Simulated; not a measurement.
**Run report: BH₃O, molecular dynamics (part 1 of 5)**

BH₃O, computed with RKS revPBE/def2-TZVP.

It belongs to a series of runs on one base structure; here: dynamics from the highest image of the converged band. Figures and captions count atoms from 1; the log counts them from 0 in places.

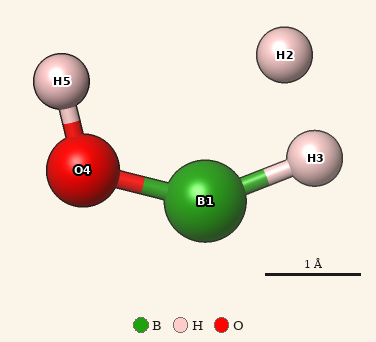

The structure as given in the input (ball-and-stick view, seen on its broad side; atoms are numbered from 1 in the order of the input).

**Input file**
```yaml
crystal:
  periodic: [false, false, false]
  atoms:
    - { symbol: B, position_ang: [0.253418, 0.059572, -0.560542] }
    - { symbol: H, position_ang: [0.483752, -0.233156, 1.150369] }
    - { symbol: H, position_ang: [1.14847, 0.127089, 0.294957] }
    - { symbol: O, position_ang: [-1.031709, -0.248832, -0.772669] }
    - { symbol: H, position_ang: [-1.562833, -0.551371, -0.018513] }
basis:
  gaussian: { orbitals: def2-TZVP }
hamiltonian:
  xc: revpbe
md:
  timestep: 0.5
  n_steps: 200
  ensemble: nve
  temperature: 300.0
  initial_velocities: maxwell_boltzmann
  seed: 10252
```

Machine: 1 thread of Arm Neoverse V1, 24 GiB of memory available, shared host.

Launched with:
```bash
dft run input.yaml --threads 1 --pin off --max-ram 2048MiB --backend cpu --events-out ev --progress --plain --runs-dir out
```

**The program's output**
```
Engine: dft, aarch64-unknown-linux-gnu
Functional definition: revPBE
  parameter kappa = 1.245
  parameter beta = 0.06672455060314922
  exchange = pbe_x(kappa = kappa, mu = beta*pi^2/3)
  correlation = pbe_c(beta = beta)
452 factors; their error is unknown
mean field evaluation 1: about -2764.7717 eV, gradient 5.2e1 eV
mean field evaluation 2: about -2744.3488 eV, gradient 1.1e2 eV
mean field evaluation 4: about -2769.0868 eV, gradient 7.4e0 eV
mean field evaluation 8: about -2769.3624 eV, gradient 2.4e-1 eV
mean field evaluation 16: about -2769.3624 eV, gradient 5.3e-6 eV
mean field -2769.36244694 eV, -101.7721927839 hartree, gradient 5.3e-6 eV, S^2 0.000000; 0 other end points of the search recorded, 0 dependent functions left out
the calculation of the forces begins
reference -2769.36248710 eV, -101.7721942596 hartree; 8, 8 occupied and 72, 72 virtual orbitals, 452 factors
md step     0: t =     0.00 fs  T =   300.0 K  F+E_penalty+E_count = -2769.36244694 eV  E_kin = 0.116334 eV  conserved = -2769.24611295 eV  (26 SCF iters)
these checks for a lower state are left out or cut short: starts, cluster_reference, orbital_swaps, neighbouring_geometries, increment
452 factors; their error is unknown
mean field -2769.35898102 eV, -101.7720654134 hartree, gradient 2.7e-5 eV, S^2 0.000000; 0 other end points of the search recorded, 0 dependent functions left out
the calculation of the forces begins
reference -2769.35902123 eV, -101.7720668913 hartree; 8, 8 occupied and 72, 72 virtual orbitals, 452 factors
md step     1: t =     0.50 fs  T =   291.3 K  F+E_penalty+E_count = -2769.35898102 eV  E_kin = 0.112966 eV  conserved = -2769.24601506 eV  (31 SCF iters)
[... from here on the SCF iterations and repeated set-up lines of each step are left out, up to the last step ...]
md step     2: t =     1.00 fs  T =   268.5 K  F+E_penalty+E_count = -2769.34991673 eV  E_kin = 0.104105 eV  conserved = -2769.24581153 eV  (31 SCF iters)
md step     3: t =     1.50 fs  T =   239.3 K  F+E_penalty+E_count = -2769.33836802 eV  E_kin = 0.092792 eV  conserved = -2769.24557635 eV  (31 SCF iters)
md step     4: t =     2.00 fs  T =   213.1 K  F+E_penalty+E_count = -2769.32799344 eV  E_kin = 0.082617 eV  conserved = -2769.24537684 eV  (31 SCF iters)
md step     5: t =     2.50 fs  T =   197.7 K  F+E_penalty+E_count = -2769.32192275 eV  E_kin = 0.076664 eV  conserved = -2769.24525841 eV  (31 SCF iters)
md step     6: t =     3.00 fs  T =   198.0 K  F+E_penalty+E_count = -2769.32202177 eV  E_kin = 0.076783 eV  conserved = -2769.24523906 eV  (31 SCF iters)
md step     7: t =     3.50 fs  T =   214.8 K  F+E_penalty+E_count = -2769.32860383 eV  E_kin = 0.083296 eV  conserved = -2769.24530757 eV  (31 SCF iters)
md step     8: t =     4.00 fs  T =   245.5 K  F+E_penalty+E_count = -2769.34062049 eV  E_kin = 0.095196 eV  conserved = -2769.24542452 eV  (32 SCF iters)
md step     9: t =     4.50 fs  T =   285.7 K  F+E_penalty+E_count = -2769.35630431 eV  E_kin = 0.110774 eV  conserved = -2769.24553013 eV  (32 SCF iters)
md step    10: t =     5.00 fs  T =   331.5 K  F+E_penalty+E_count = -2769.37411748 eV  E_kin = 0.128553 eV  conserved = -2769.24556482 eV  (32 SCF iters)
md step    11: t =     5.50 fs  T =   382.1 K  F+E_penalty+E_count = -2769.39366801 eV  E_kin = 0.148167 eV  conserved = -2769.24550087 eV  (31 SCF iters)
md step    12: t =     6.00 fs  T =   440.3 K  F+E_penalty+E_count = -2769.41611477 eV  E_kin = 0.170750 eV  conserved = -2769.24536469 eV  (32 SCF iters)
md step    13: t =     6.50 fs  T =   512.0 K  F+E_penalty+E_count = -2769.44375142 eV  E_kin = 0.198530 eV  conserved = -2769.24522103 eV  (32 SCF iters)
md step    14: t =     7.00 fs  T =   603.2 K  F+E_penalty+E_count = -2769.47903851 eV  E_kin = 0.233925 eV  conserved = -2769.24511351 eV  (31 SCF iters)
md step    15: t =     7.50 fs  T =   719.3 K  F+E_penalty+E_count = -2769.52395968 eV  E_kin = 0.278949 eV  conserved = -2769.24501063 eV  (31 SCF iters)
md step    16: t =     8.00 fs  T =   865.6 K  F+E_penalty+E_count = -2769.58047091 eV  E_kin = 0.335650 eV  conserved = -2769.24482076 eV  (48 SCF iters)
md step    17: t =     8.50 fs  T =  1050.4 K  F+E_penalty+E_count = -2769.65181970 eV  E_kin = 0.407342 eV  conserved = -2769.24447768 eV  (31 SCF iters)
md step    18: t =     9.00 fs  T =  1288.1 K  F+E_penalty+E_count = -2769.74351600 eV  E_kin = 0.499492 eV  conserved = -2769.24402394 eV  (31 SCF iters)
md step    19: t =     9.50 fs  T =  1596.7 K  F+E_penalty+E_count = -2769.86277118 eV  E_kin = 0.619151 eV  conserved = -2769.24362011 eV  (31 SCF iters)
md step    20: t =    10.00 fs  T =  1992.9 K  F+E_penalty+E_count = -2770.01627872 eV  E_kin = 0.772804 eV  conserved = -2769.24347491 eV  (31 SCF iters)
md step    21: t =    10.50 fs  T =  2484.9 K  F+E_penalty+E_count = -2770.20733540 eV  E_kin = 0.963584 eV  conserved = -2769.24375148 eV  (31 SCF iters)
md step    22: t =    11.00 fs  T =  3066.4 K  F+E_penalty+E_count = -2770.43361852 eV  E_kin = 1.189105 eV  conserved = -2769.24451364 eV  (30 SCF iters)
md step    23: t =    11.50 fs  T =  3715.1 K  F+E_penalty+E_count = -2770.68635658 eV  E_kin = 1.440631 eV  conserved = -2769.24572585 eV  (28 SCF iters)
md step    24: t =    12.00 fs  T =  4393.1 K  F+E_penalty+E_count = -2770.95084755 eV  E_kin = 1.703568 eV  conserved = -2769.24727906 eV  (27 SCF iters)
md step    25: t =    12.50 fs  T =  5051.7 K  F+E_penalty+E_count = -2771.20796124 eV  E_kin = 1.958961 eV  conserved = -2769.24900043 eV  (27 SCF iters)
md step    26: t =    13.00 fs  T =  5636.8 K  F+E_penalty+E_count = -2771.43648275 eV  E_kin = 2.185829 eV  conserved = -2769.25065400 eV  (28 SCF iters)
md step    27: t =    13.50 fs  T =  6097.4 K  F+E_penalty+E_count = -2771.61638295 eV  E_kin = 2.364433 eV  conserved = -2769.25194960 eV  (28 SCF iters)
md step    28: t =    14.00 fs  T =  6396.2 K  F+E_penalty+E_count = -2771.73292225 eV  E_kin = 2.480334 eV  conserved = -2769.25258819 eV  (29 SCF iters)
md step    29: t =    14.50 fs  T =  6520.9 K  F+E_penalty+E_count = -2771.78098887 eV  E_kin = 2.528663 eV  conserved = -2769.25232586 eV  (29 SCF iters)
md step    30: t =    15.00 fs  T =  6492.1 K  F+E_penalty+E_count = -2771.76858407 eV  E_kin = 2.517494 eV  conserved = -2769.25108977 eV  (29 SCF iters)
md step    31: t =    15.50 fs  T =  6365.3 K  F+E_penalty+E_count = -2771.71749640 eV  E_kin = 2.468330 eV  conserved = -2769.24916614 eV  (29 SCF iters)
md step    32: t =    16.00 fs  T =  6218.1 K  F+E_penalty+E_count = -2771.65852946 eV  E_kin = 2.411246 eV  conserved = -2769.24728362 eV  (29 SCF iters)
md step    33: t =    16.50 fs  T =  6122.3 K  F+E_penalty+E_count = -2771.62043164 eV  E_kin = 2.374096 eV  conserved = -2769.24633537 eV  (29 SCF iters)
md step    34: t =    17.00 fs  T =  6112.3 K  F+E_penalty+E_count = -2771.61697522 eV  E_kin = 2.370237 eV  conserved = -2769.24673810 eV  (29 SCF iters)
md step    35: t =    17.50 fs  T =  6171.4 K  F+E_penalty+E_count = -2771.64118992 eV  E_kin = 2.393131 eV  conserved = -2769.24805868 eV  (29 SCF iters)
md step    36: t =    18.00 fs  T =  6246.8 K  F+E_penalty+E_count = -2771.67176486 eV  E_kin = 2.422370 eV  conserved = -2769.24939529 eV  (30 SCF iters)
md step    37: t =    18.50 fs  T =  6282.5 K  F+E_penalty+E_count = -2771.68632007 eV  E_kin = 2.436239 eV  conserved = -2769.25008105 eV  (31 SCF iters)
md step    38: t =    19.00 fs  T =  6245.0 K  F+E_penalty+E_count = -2771.67168298 eV  E_kin = 2.421694 eV  conserved = -2769.24998855 eV  (31 SCF iters)
md step    39: t =    19.50 fs  T =  6129.9 K  F+E_penalty+E_count = -2771.62643182 eV  E_kin = 2.377062 eV  conserved = -2769.24936961 eV  (31 SCF iters)
md step    40: t =    20.00 fs  T =  5954.6 K  F+E_penalty+E_count = -2771.55764878 eV  E_kin = 2.309090 eV  conserved = -2769.24855870 eV  (31 SCF iters)
md step    41: t =    20.50 fs  T =  5746.2 K  F+E_penalty+E_count = -2771.47604880 eV  E_kin = 2.228245 eV  conserved = -2769.24780372 eV  (31 SCF iters)
md step    42: t =    21.00 fs  T =  5531.3 K  F+E_penalty+E_count = -2771.39215381 eV  E_kin = 2.144925 eV  conserved = -2769.24722907 eV  (31 SCF iters)
md step    43: t =    21.50 fs  T =  5331.3 K  F+E_penalty+E_count = -2771.31425027 eV  E_kin = 2.067390 eV  conserved = -2769.24686005 eV  (31 SCF iters)
md step    44: t =    22.00 fs  T =  5160.6 K  F+E_penalty+E_count = -2771.24785556 eV  E_kin = 2.001190 eV  conserved = -2769.24666519 eV  (31 SCF iters)
md step    45: t =    22.50 fs  T =  5027.3 K  F+E_penalty+E_count = -2771.19609478 eV  E_kin = 1.949500 eV  conserved = -2769.24659491 eV  (31 SCF iters)
md step    46: t =    23.00 fs  T =  4935.2 K  F+E_penalty+E_count = -2771.16039014 eV  E_kin = 1.913773 eV  conserved = -2769.24661687 eV  (31 SCF iters)
md step    47: t =    23.50 fs  T =  4884.7 K  F+E_penalty+E_count = -2771.14092816 eV  E_kin = 1.894189 eV  conserved = -2769.24673900 eV  (29 SCF iters)
md step    48: t =    24.00 fs  T =  4872.7 K  F+E_penalty+E_count = -2771.13655714 eV  E_kin = 1.889546 eV  conserved = -2769.24701111 eV  (29 SCF iters)
md step    49: t =    24.50 fs  T =  4891.0 K  F+E_penalty+E_count = -2771.14411406 eV  E_kin = 1.896622 eV  conserved = -2769.24749166 eV  (46 SCF iters)
md step    50: t =    25.00 fs  T =  4924.0 K  F+E_penalty+E_count = -2771.15764025 eV  E_kin = 1.909432 eV  conserved = -2769.24820809 eV  (29 SCF iters)
md step    51: t =    25.50 fs  T =  4948.5 K  F+E_penalty+E_count = -2771.16808187 eV  E_kin = 1.918949 eV  conserved = -2769.24913333 eV  (28 SCF iters)
md step    52: t =    26.00 fs  T =  4934.7 K  F+E_penalty+E_count = -2771.16377916 eV  E_kin = 1.913571 eV  conserved = -2769.25020819 eV  (30 SCF iters)
md step    53: t =    26.50 fs  T =  4848.6 K  F+E_penalty+E_count = -2771.13153899 eV  E_kin = 1.880187 eV  conserved = -2769.25135220 eV  (30 SCF iters)
md step    54: t =    27.00 fs  T =  4656.9 K  F+E_penalty+E_count = -2771.05824110 eV  E_kin = 1.805840 eV  conserved = -2769.25240100 eV  (30 SCF iters)
md step    55: t =    27.50 fs  T =  4334.6 K  F+E_penalty+E_count = -2770.93386791 eV  E_kin = 1.680887 eV  conserved = -2769.25298126 eV  (30 SCF iters)
md step    56: t =    28.00 fs  T =  3881.4 K  F+E_penalty+E_count = -2770.75757361 eV  E_kin = 1.505131 eV  conserved = -2769.25244217 eV  (28 SCF iters)
md step    57: t =    28.50 fs  T =  3345.3 K  F+E_penalty+E_count = -2770.54732597 eV  E_kin = 1.297249 eV  conserved = -2769.25007702 eV  (28 SCF iters)
md step    58: t =    29.00 fs  T =  2844.6 K  F+E_penalty+E_count = -2770.34897424 eV  E_kin = 1.103096 eV  conserved = -2769.24587847 eV  (28 SCF iters)
md step    59: t =    29.50 fs  T =  2558.1 K  F+E_penalty+E_count = -2770.23344103 eV  E_kin = 0.991963 eV  conserved = -2769.24147828 eV  (28 SCF iters)
md step    60: t =    30.00 fs  T =  2656.9 K  F+E_penalty+E_count = -2770.27009750 eV  E_kin = 1.030291 eV  conserved = -2769.23980699 eV  (28 SCF iters)
md step    61: t =    30.50 fs  T =  3202.8 K  F+E_penalty+E_count = -2770.48449422 eV  E_kin = 1.241999 eV  conserved = -2769.24249570 eV  (28 SCF iters)
md step    62: t =    31.00 fs  T =  4096.3 K  F+E_penalty+E_count = -2770.83651974 eV  E_kin = 1.588450 eV  conserved = -2769.24806934 eV  (26 SCF iters)
md step    63: t =    31.50 fs  T =  5125.3 K  F+E_penalty+E_count = -2771.24119511 eV  E_kin = 1.987472 eV  conserved = -2769.25372326 eV  (28 SCF iters)
md step    64: t =    32.00 fs  T =  6061.8 K  F+E_penalty+E_count = -2771.60831522 eV  E_kin = 2.350648 eV  conserved = -2769.25766718 eV  (28 SCF iters)
md step    65: t =    32.50 fs  T =  6731.9 K  F+E_penalty+E_count = -2771.86981955 eV  E_kin = 2.610506 eV  conserved = -2769.25931326 eV  (28 SCF iters)
md step    66: t =    33.00 fs  T =  7044.1 K  F+E_penalty+E_count = -2771.99036147 eV  E_kin = 2.731564 eV  conserved = -2769.25879780 eV  (28 SCF iters)
md step    67: t =    33.50 fs  T =  6990.3 K  F+E_penalty+E_count = -2771.96730867 eV  E_kin = 2.710686 eV  conserved = -2769.25662316 eV  (28 SCF iters)
md step    68: t =    34.00 fs  T =  6630.6 K  F+E_penalty+E_count = -2771.82468122 eV  E_kin = 2.571224 eV  conserved = -2769.25345705 eV  (29 SCF iters)
md step    69: t =    34.50 fs  T =  6069.4 K  F+E_penalty+E_count = -2771.60367587 eV  E_kin = 2.353609 eV  conserved = -2769.25006710 eV  (29 SCF iters)
md step    70: t =    35.00 fs  T =  5424.3 K  F+E_penalty+E_count = -2771.35074250 eV  E_kin = 2.103430 eV  conserved = -2769.24731218 eV  (30 SCF iters)
md step    71: t =    35.50 fs  T =  4792.4 K  F+E_penalty+E_count = -2771.10420826 eV  E_kin = 1.858401 eV  conserved = -2769.24580688 eV  (28 SCF iters)
md step    72: t =    36.00 fs  T =  4227.5 K  F+E_penalty+E_count = -2770.88479566 eV  E_kin = 1.639330 eV  conserved = -2769.24546526 eV  (28 SCF iters)
md step    73: t =    36.50 fs  T =  3741.3 K  F+E_penalty+E_count = -2770.69641047 eV  E_kin = 1.450798 eV  conserved = -2769.24561224 eV  (30 SCF iters)
md step    74: t =    37.00 fs  T =  3326.7 K  F+E_penalty+E_count = -2770.53565099 eV  E_kin = 1.290041 eV  conserved = -2769.24560997 eV  (30 SCF iters)
md step    75: t =    37.50 fs  T =  2981.0 K  F+E_penalty+E_count = -2770.40125009 eV  E_kin = 1.155984 eV  conserved = -2769.24526591 eV  (30 SCF iters)
md step    76: t =    38.00 fs  T =  2714.3 K  F+E_penalty+E_count = -2770.29729681 eV  E_kin = 1.052554 eV  conserved = -2769.24474294 eV  (29 SCF iters)
md step    77: t =    38.50 fs  T =  2544.6 K  F+E_penalty+E_count = -2770.23103533 eV  E_kin = 0.986739 eV  conserved = -2769.24429670 eV  (29 SCF iters)
md step    78: t =    39.00 fs  T =  2488.1 K  F+E_penalty+E_count = -2770.20894972 eV  E_kin = 0.964829 eV  conserved = -2769.24412024 eV  (29 SCF iters)
md step    79: t =    39.50 fs  T =  2551.1 K  F+E_penalty+E_count = -2770.23360301 eV  E_kin = 0.989283 eV  conserved = -2769.24431975 eV  (29 SCF iters)
md step    80: t =    40.00 fs  T =  2725.5 K  F+E_penalty+E_count = -2770.30181532 eV  E_kin = 1.056880 eV  conserved = -2769.24493502 eV  (29 SCF iters)
md step    81: t =    40.50 fs  T =  2986.4 K  F+E_penalty+E_count = -2770.40400083 eV  E_kin = 1.158062 eV  conserved = -2769.24593905 eV  (29 SCF iters)
md step    82: t =    41.00 fs  T =  3294.4 K  F+E_penalty+E_count = -2770.52470244 eV  E_kin = 1.277509 eV  conserved = -2769.24719318 eV  (25 SCF iters)
md step    83: t =    41.50 fs  T =  3601.4 K  F+E_penalty+E_count = -2770.64495066 eV  E_kin = 1.396570 eV  conserved = -2769.24838044 eV  (29 SCF iters)
md step    84: t =    42.00 fs  T =  3863.8 K  F+E_penalty+E_count = -2770.74728840 eV  E_kin = 1.498288 eV  conserved = -2769.24900029 eV  (28 SCF iters)
md step    85: t =    42.50 fs  T =  4061.0 K  F+E_penalty+E_count = -2770.82330280 eV  E_kin = 1.574759 eV  conserved = -2769.24854352 eV  (28 SCF iters)
md step    86: t =    43.00 fs  T =  4213.3 K  F+E_penalty+E_count = -2770.88075373 eV  E_kin = 1.633828 eV  conserved = -2769.24692591 eV  (29 SCF iters)
md step    87: t =    43.50 fs  T =  4381.9 K  F+E_penalty+E_count = -2770.94411148 eV  E_kin = 1.699231 eV  conserved = -2769.24488044 eV  (28 SCF iters)
md step    88: t =    44.00 fs  T =  4641.2 K  F+E_penalty+E_count = -2771.04349641 eV  E_kin = 1.799770 eV  conserved = -2769.24372677 eV  (28 SCF iters)
md step    89: t =    44.50 fs  T =  5032.7 K  F+E_penalty+E_count = -2771.19601220 eV  E_kin = 1.951598 eV  conserved = -2769.24441370 eV  (28 SCF iters)
md step    90: t =    45.00 fs  T =  5533.8 K  F+E_penalty+E_count = -2771.39273383 eV  E_kin = 2.145888 eV  conserved = -2769.24684580 eV  (28 SCF iters)
md step    91: t =    45.50 fs  T =  6059.9 K  F+E_penalty+E_count = -2771.60026377 eV  E_kin = 2.349925 eV  conserved = -2769.25033829 eV  (27 SCF iters)
md step    92: t =    46.00 fs  T =  6488.6 K  F+E_penalty+E_count = -2771.77072604 eV  E_kin = 2.516134 eV  conserved = -2769.25459217 eV  (27 SCF iters)
md step    93: t =    46.50 fs  T =  6672.5 K  F+E_penalty+E_count = -2771.84740494 eV  E_kin = 2.587478 eV  conserved = -2769.25992714 eV  (27 SCF iters)
md step    94: t =    47.00 fs  T =  6441.1 K  F+E_penalty+E_count = -2771.76382133 eV  E_kin = 2.497748 eV  conserved = -2769.26607290 eV  (28 SCF iters)
md step    95: t =    47.50 fs  T =  5634.5 K  F+E_penalty+E_count = -2771.45448772 eV  E_kin = 2.184954 eV  conserved = -2769.26953350 eV  (28 SCF iters)
md step    96: t =    48.00 fs  T =  4257.6 K  F+E_penalty+E_count = -2770.91303686 eV  E_kin = 1.651017 eV  conserved = -2769.26202026 eV  (28 SCF iters)
md step    97: t =    48.50 fs  T =  2747.6 K  F+E_penalty+E_count = -2770.30495882 eV  E_kin = 1.065448 eV  conserved = -2769.23951070 eV  (28 SCF iters)
md step    98: t =    49.00 fs  T =  1978.1 K  F+E_penalty+E_count = -2769.98864758 eV  E_kin = 0.767050 eV  conserved = -2769.22159743 eV  (29 SCF iters)
md step    99: t =    49.50 fs  T =  2550.2 K  F+E_penalty+E_count = -2770.22174170 eV  E_kin = 0.988927 eV  conserved = -2769.23281444 eV  (29 SCF iters)
md step   100: t =    50.00 fs  T =  4091.6 K  F+E_penalty+E_count = -2770.84428429 eV  E_kin = 1.586650 eV  conserved = -2769.25763419 eV  (25 SCF iters)
md step   101: t =    50.50 fs  T =  5691.7 K  F+E_penalty+E_count = -2771.47702063 eV  E_kin = 2.207146 eV  conserved = -2769.26987496 eV  (29 SCF iters)
md step   102: t =    51.00 fs  T =  6757.8 K  F+E_penalty+E_count = -2771.88877220 eV  E_kin = 2.620549 eV  conserved = -2769.26822344 eV  (29 SCF iters)
md step   103: t =    51.50 fs  T =  7200.7 K  F+E_penalty+E_count = -2772.05396699 eV  E_kin = 2.792271 eV  conserved = -2769.26169592 eV  (29 SCF iters)
md step   104: t =    52.00 fs  T =  7175.9 K  F+E_penalty+E_count = -2772.03835845 eV  E_kin = 2.782675 eV  conserved = -2769.25568370 eV  (29 SCF iters)
md step   105: t =    52.50 fs  T =  6869.2 K  F+E_penalty+E_count = -2771.91530219 eV  E_kin = 2.663723 eV  conserved = -2769.25157889 eV  (27 SCF iters)
md step   106: t =    53.00 fs  T =  6418.3 K  F+E_penalty+E_count = -2771.73809996 eV  E_kin = 2.488896 eV  conserved = -2769.24920430 eV  (27 SCF iters)
md step   107: t =    53.50 fs  T =  5906.5 K  F+E_penalty+E_count = -2771.53847087 eV  E_kin = 2.290423 eV  conserved = -2769.24804803 eV  (28 SCF iters)
md step   108: t =    54.00 fs  T =  5375.7 K  F+E_penalty+E_count = -2771.33218085 eV  E_kin = 2.084590 eV  conserved = -2769.24759053 eV  (29 SCF iters)
md step   109: t =    54.50 fs  T =  4843.7 K  F+E_penalty+E_count = -2771.12567004 eV  E_kin = 1.878275 eV  conserved = -2769.24739528 eV  (29 SCF iters)
md step   110: t =    55.00 fs  T =  4318.8 K  F+E_penalty+E_count = -2770.92190604 eV  E_kin = 1.674746 eV  conserved = -2769.24715978 eV  (28 SCF iters)
md step   111: t =    55.50 fs  T =  3811.0 K  F+E_penalty+E_count = -2770.72457133 eV  E_kin = 1.477846 eV  conserved = -2769.24672579 eV  (29 SCF iters)
md step   112: t =    56.00 fs  T =  3337.5 K  F+E_penalty+E_count = -2770.54028306 eV  E_kin = 1.294216 eV  conserved = -2769.24606687 eV  (29 SCF iters)
md step   113: t =    56.50 fs  T =  2923.4 K  F+E_penalty+E_count = -2770.37892089 eV  E_kin = 1.133646 eV  conserved = -2769.24527451 eV  (29 SCF iters)
md step   114: t =    57.00 fs  T =  2598.7 K  F+E_penalty+E_count = -2770.25226069 eV  E_kin = 1.007738 eV  conserved = -2769.24452227 eV  (29 SCF iters)
md step   115: t =    57.50 fs  T =  2391.8 K  F+E_penalty+E_count = -2770.17146604 eV  E_kin = 0.927480 eV  conserved = -2769.24398560 eV  (28 SCF iters)
md step   116: t =    58.00 fs  T =  2323.1 K  F+E_penalty+E_count = -2770.14458710 eV  E_kin = 0.900840 eV  conserved = -2769.24374747 eV  (29 SCF iters)
```

Timing: the revPBE/def2-TZVP dynamics run behind this (5 atoms in its input) needed 3.5 min on one thread of Arm Neoverse V1. The machine was shared, so the time is rough. The program was a development build.
